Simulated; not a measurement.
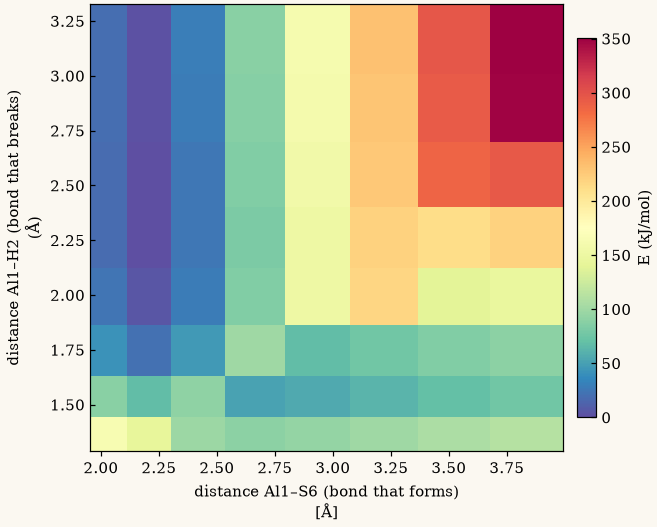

Energy landscape of the reacting system AlH₅O₂S (fragments AlH₃O₂ + H₂S where the first distance is long, AlH₃O₂S + H₂ where the second is long). Coordinates scanned: (1) distance Al1–S6 (bond that forms); (2) distance Al1–H2 (bond that breaks). Relaxed at each point: all other coordinates. The scan uses an 8 × 8 grid. Points are written as (first, second). Energies are in kJ/mol, from the lowest grid point. Energies and slopes of some neighbouring points disagree (a jump in structure or state, or too coarse a mesh). The reference is spin-restricted, so regions where a bond is pulled apart into radicals lie too high. Computed with RKS r2SCAN-D4/def2-SVP.

The picture shows one coloured cell a grid point. 

Where are the lowest and the highest points?

Answer. The lowest grid point is at (2.192 Å, 2.262 Å). The highest grid point, (3.834 Å, 3.168 Å), lies 351 kJ/mol above the lowest.

Grid values (kJ/mol):

| second ↓, first → | 2.034 | 2.192 | 2.410 | 2.658 | 2.928 | 3.216 | 3.519 | 3.834 |
| --- | --- | --- | --- | --- | --- | --- | --- | --- |
| 3.168 | 20 | 2 | 29 | 89 | 161 | 232 | 296 | 351 |
| 2.853 | 19 | 2 | 28 | 87 | 159 | 230 | 294 | 349 |
| 2.550 | 19 | 0 | 26 | 85 | 156 | 226 | 287 | 296 |
| 2.262 | 19 | 0 | 25 | 82 | 151 | 220 | 212 | 220 |
| 1.992 | 24 | 4 | 28 | 84 | 151 | 217 | 139 | 146 |
| 1.744 | 42 | 21 | 46 | 99 | 68 | 76 | 84 | 90 |
| 1.526 | 89 | 68 | 91 | 51 | 55 | 63 | 70 | 76 |
| 1.368 | 164 | 143 | 98 | 90 | 93 | 100 | 106 | 112 |

Time for the 64 points that were run: 35 min on 1 thread of Arm Neoverse V1, with other jobs on the host.
